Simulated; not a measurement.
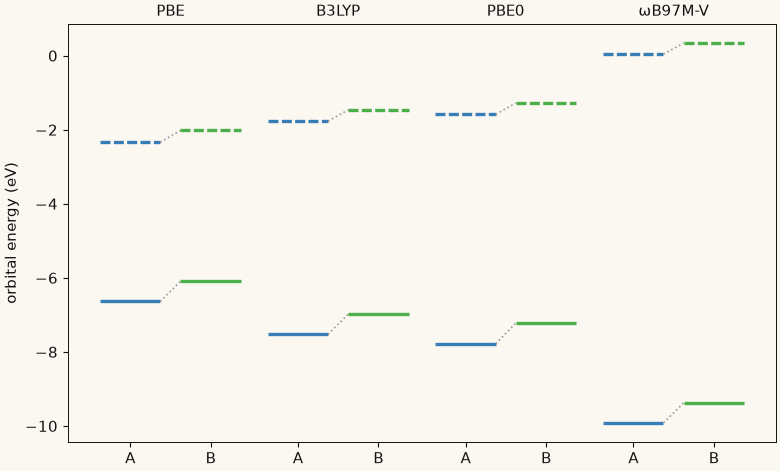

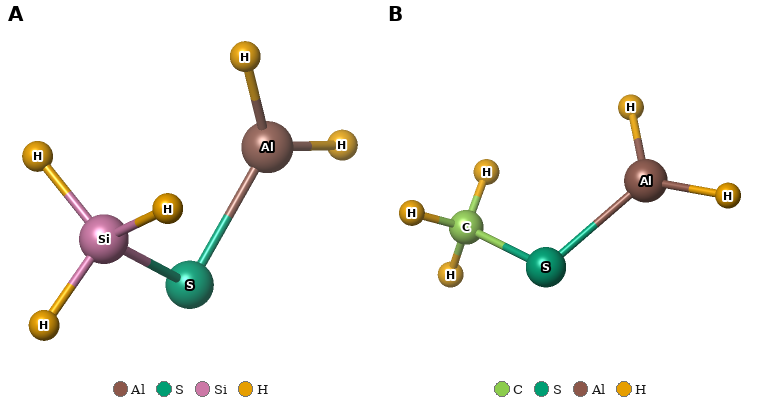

One change: A, AlSiH₅S (SMILES [AlH2][S][SiH3]), becomes B, CH₅AlS (SMILES C[S][AlH2]). SiH₃ on S is replaced by CH₃. HOMO (solid) and LUMO (dashed) computed in def2-TZVPP at PBE0-D4/def2-TZVP geometries, both minima by their frequencies, gas phase. Empty levels above zero depend strongly on the basis.

Q: What does the change do to HOMO and LUMO?

A: PBE: the HOMO rises by 0.55 eV, the LUMO rises by 0.32 eV, and the separation goes from 4.30 to 4.08 eV. B3LYP: the HOMO rises by 0.55 eV, the LUMO rises by 0.30 eV, and the separation goes from 5.76 to 5.51 eV. PBE0: the HOMO rises by 0.56 eV, the LUMO rises by 0.31 eV, and the separation goes from 6.19 to 5.94 eV. ωB97M-V: the HOMO rises by 0.54 eV, the LUMO rises by 0.30 eV, and the separation goes from 9.96 to 9.72 eV.

Q: Do the functionals agree on the effect?

A: They agree on the direction for both levels; the HOMO shift lies between 0.54 and 0.56 eV and the LUMO shift between 0.30 and 0.32 eV, while the separations themselves differ by up to 5.7 eV between functionals.
